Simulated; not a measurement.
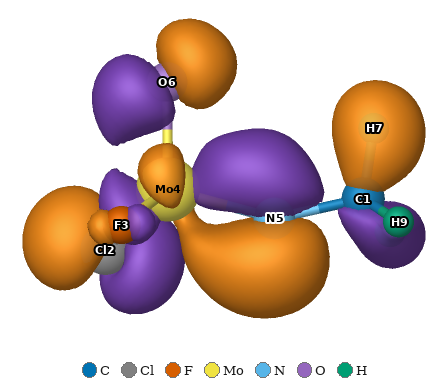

*CH₃ClFMoNO (SMILES C[N]=[Mo](=[O])([F])[Cl]). The HOMO at ±0.1 Å⁻³ᐟ² (orange and purple are the two phases), seen from one side.*

Geometry: PBE0-D4/def2-SVP; core potentials replace the inner electrons of Mo.

These are results of isolated molecule in a Gaussian basis; Kohn-Sham density functional theory, functional PBE0, not measurements.

```xyz
9

C     0.0222   -1.1323    0.9271
Cl   -1.8498    2.1998   -1.2726
F     1.6373    2.0457   -1.2133
Mo    0.0978    1.0128   -1.2151
N     0.0767    0.0979    0.2275
O     0.1095   -0.1052   -2.4504
H     0.0188   -1.9911    0.2321
H    -0.8931   -1.1695    1.5416
H     0.8881   -1.2203    1.6041
```

Q: Describe this orbital and give its energy.

A: Its weight (Hirshfeld) is mainly on N5 (about 40 %), O6 (about 15 %), Mo4 (about 15 %), Cl2 (about 15 %) and C1 (about 10 %). Its energy is −8.44 eV.

The run behind this (9 atoms in its input) took 5.1 s of wall time on 2 threads of Intel Xeon Platinum 8488C (Sapphire Rapids). The host was shared, and the program was a development build.
